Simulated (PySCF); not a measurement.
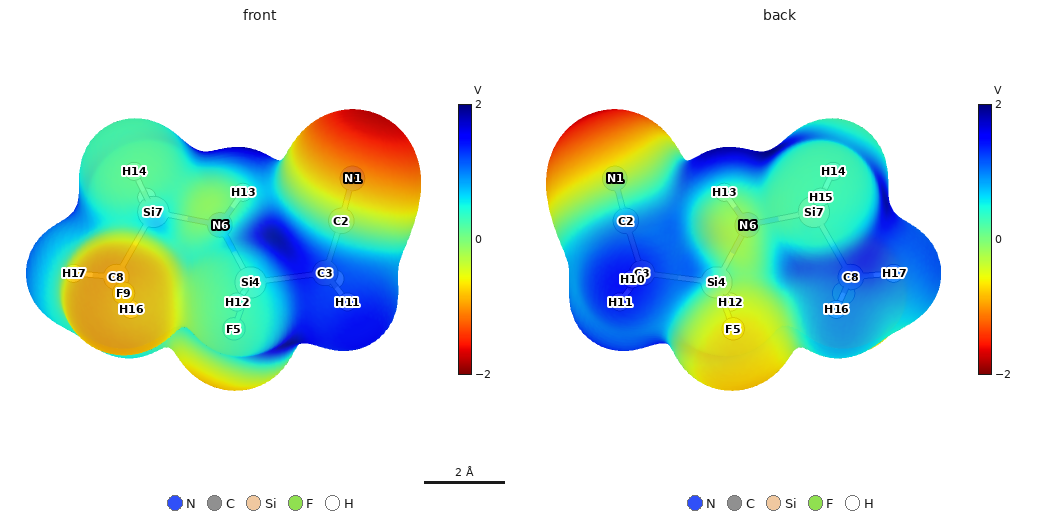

C₃H₈F₂N₂Si₂. The electrostatic potential painted on the density surface at 0.002 e/bohr³, seen from the front and from behind; red is negative and blue positive.

Geometry: GFN2-xTB.

Level of theory: PBE0/pcSseg-1, SCF density, gas phase, non-relativistic in PySCF.

```yaml
atoms:
  - { symbol: N, position_ang: [-3.3788, 1.6873, 0.9399] }
  - { symbol: C, position_ang: [-3.0391, 0.8818, 0.2004] }
  - { symbol: C, position_ang: [-2.5606, -0.1192, -0.6949] }
  - { symbol: Si, position_ang: [-0.6568, -0.0445, -0.8503] }
  - { symbol: F, position_ang: [-0.2166, -1.5332, -1.2925] }
  - { symbol: N, position_ang: [-0.0257, 0.2375, 0.7264] }
  - { symbol: Si, position_ang: [1.5961, 0.0920, 1.3372] }
  - { symbol: C, position_ang: [2.6664, -0.4958, -0.1329] }
  - { symbol: F, position_ang: [2.5991, 0.4278, -1.1614] }
  - { symbol: H, position_ang: [-2.8618, -1.0977, -0.3160] }
  - { symbol: H, position_ang: [-3.0272, 0.0231, -1.6694] }
  - { symbol: H, position_ang: [-0.1893, 0.8327, -1.9047] }
  - { symbol: H, position_ang: [-0.6664, 0.6874, 1.3629] }
  - { symbol: H, position_ang: [2.0615, 1.4021, 1.7937] }
  - { symbol: H, position_ang: [1.6451, -0.9364, 2.3802] }
  - { symbol: H, position_ang: [2.3234, -1.4429, -0.5528] }
  - { symbol: H, position_ang: [3.7236, -0.5900, 0.1232] }
```

Q: Where is the surface potential most negative and most positive?

A: The most negative region (about −1.7 V) lies over N1, the most positive (about +1.8 V) over Si4, Si7 and H13. N1 is a likely acceptor of a hydrogen bond.

Q: What dipole moment does the calculation give?

A: Its dipole moment is 2.42 D.

The PBE0/pcSseg-1 NMR shielding run behind this (17 atoms in its input) took 85 s (wall time) on one thread of Arm Neoverse N1, with a peak memory of 0.93 GiB. The host was shared, so the time is rough.
